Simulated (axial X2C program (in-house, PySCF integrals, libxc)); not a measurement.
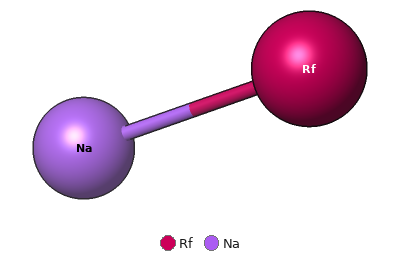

**Figure 1.** The molecule at the reference distance of 3.444 Å.

**Relativistic diatomic calculation for RfNa**

RfNa, single determinant with M_S = 1/2 and |Λ| = 0 (not the lowest found). Computed at this level: PBE0, spin-free X2C-1e, Rf dyall-cv3z, Na dyall-cv3z (cores contracted) (axial X2C program (in-house, PySCF integrals, libxc)).

## Input
```
{"zs": [104, 11], "q": 0, "bas": ["dyall-cv3z", "dyall-cv3z"], "levels": ["PBE0", "HF", "PBE50"], "cc": true, "r0": 3.12, "thr": -1.0, "nmax": 90, "npts": 10, "nst": 2, "ntry": 6}
```

The line is the task of a batch: nuclear charges, charge, bases, the levels to run, a first guess of the distance and further settings. This report covers PBE0 without spin-orbit coupling. The log is that of the reference distance 3.444 Å, started from orbitals converged before.

Launched within a batch (the task file carries these settings):
```bash
python <driver script> task.json out
```

## Output
```
spin-free X2C-1e  PBE0
basis functions 294  fitting functions 1287  grid points 5090
iter        total energy     max residual
   1     -38691.702731408     8.30e-06
   2     -38691.702731411     1.56e-05
   3     -38691.702731414     1.89e-06
   4     -38691.702731415     1.06e-06
converged
one-electron -52649.27439976  Coulomb 14412.78553534  exact exchange -154.82947509  xc functional -476.16218787  nuclear repulsion 175.77779596
```

## The points of the curve

| R (Å) | E (hartree) | dipole (D; origin at the first atom, positive when the second is positive) | highest filled (eV) | lowest empty (eV) |
| --- | --- | --- | --- | --- |
| 3.134 | −38691.700645 | −0.59 | −3.28 | −1.73 |
| 3.237 | −38691.701815 | −0.42 | −3.32 | −1.75 |
| 3.341 | −38691.702463 | −0.28 | −3.35 | −1.76 |
| 3.444 | −38691.702731 | −0.15 | −3.38 | −1.77 |
| 3.564 | −38691.702728 | −0.02 | −3.42 | −1.78 |

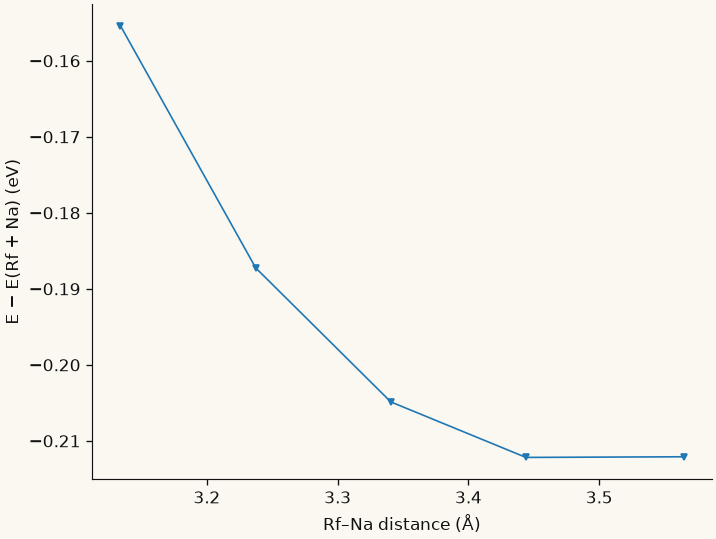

**Figure 2.** Energy at 5 bond lengths, for one set of occupations held fixed; the line joins the points. The lowest point is at 3.44 Å; the points are too few or too rough near it for spectroscopic constants. The lowest point lies 0.21 eV below Rf + Na.

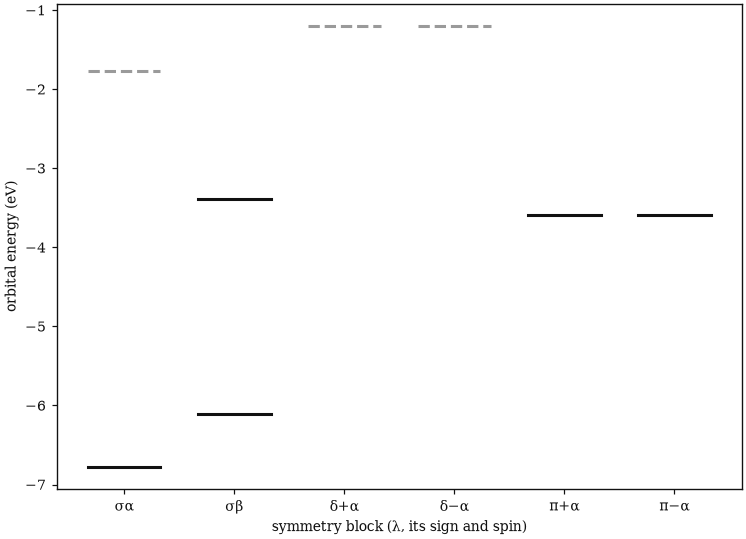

**Figure 3.** Orbital energies near the frontier at 3.44 Å, filled (solid) and empty (dashed); a label such as π−α means λ = −1 and α spin. The highest filled orbital (σβ; 54 % Na s, 22 % Rf p) lies at −3.38 eV, the lowest empty one (σα; 46 % Rf p, 40 % Na s) at −1.77 eV.

## Summary

| quantity | value |
| --- | --- |
| outcome | converged |
| largest ⟨S²⟩ along the curve | 1.77 |
| hardware | 1 CPU thread, shared host |
| wall time | 4.5 s |

## Notes

⟨S²⟩ reaches 1.77 where a pure state of this multiplicity has 0.75, so the determinant is spin-contaminated. Limits: 5 of the 10 points asked for were kept.
